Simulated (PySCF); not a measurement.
# C2H2F4NSi (doublet): what the fields show

```xyz
10

F     2.9623   -1.4456   -0.6642
Si    1.8327   -0.3862   -0.2814
N     0.3614   -1.1012   -0.3311
C    -0.8777   -0.7117   -0.1094
C    -1.2061    0.6743    0.2931
F    -2.5095    0.8826    0.4734
F    -0.5840    1.0467    1.4467
F    -0.7798    1.5990   -0.6126
H     2.4930    0.8617   -0.0160
H    -1.6834   -1.4151   -0.2210
```

Geometry: GFN2-xTB.

The calculation used UKS B3LYP, pcH-1 on C F H N Si, non-relativistic, mean-field spin-orbit, GIAO (PySCF).

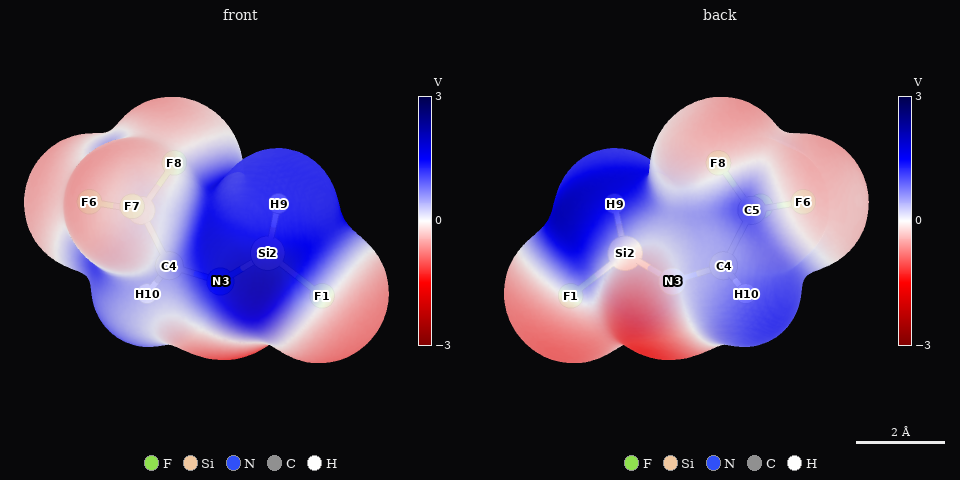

Figure 1. The electrostatic potential painted on the density surface at 0.002 e/bohr³, seen from the front and from behind; red is negative and blue positive.

Which sites attract a positive test charge, and which a negative one?

A positive charge is drawn to the negative regions and a negative charge to the positive ones. The most negative region (about −1.2 V, or −28 kcal/mol for a unit charge) lies over N3, the most positive (about +2.0 V, or +46 kcal/mol for a unit charge) over Si2. N3 is a likely acceptor of a hydrogen bond.

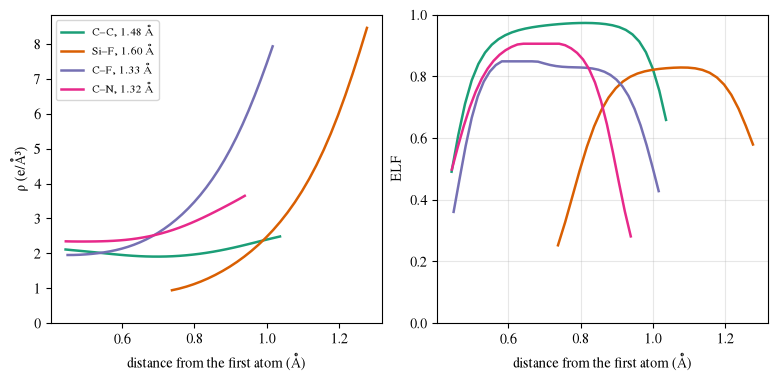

Figure 2. Total electron density and electron localisation function along straight lines between neighbouring atoms. The curves leave out the atomic cores.

What can be read from the curves?

C–C (1.48 Å): ρ at the midpoint is about 1.9 e/Å³; the ELF peaks at about 1 between the atoms: localised, covalent bonding.
Si–F (1.60 Å): the density is about 1.1 e/Å³ at the midpoint; the ELF peaks at about 0.85 in the valence shell of F, 0.5 Å from its nucleus, and is about 0.50 at the midpoint.
C–F (1.33 Å): ρ at the midpoint is about 2.4 e/Å³; the ELF peaks at about 0.85 between the atoms; a polar covalent bond.
C–N (1.32 Å): the density is about 2.5 e/Å³ at the midpoint; the ELF peaks at about 0.90 between the atoms: localised, covalent bonding.

Time and hardware: the PySCF run behind this (10 atoms in its input) took 67 s (wall time) on one thread of Arm Neoverse V1, with a peak memory of 0.79 GiB. The host was shared, so the time is rough.
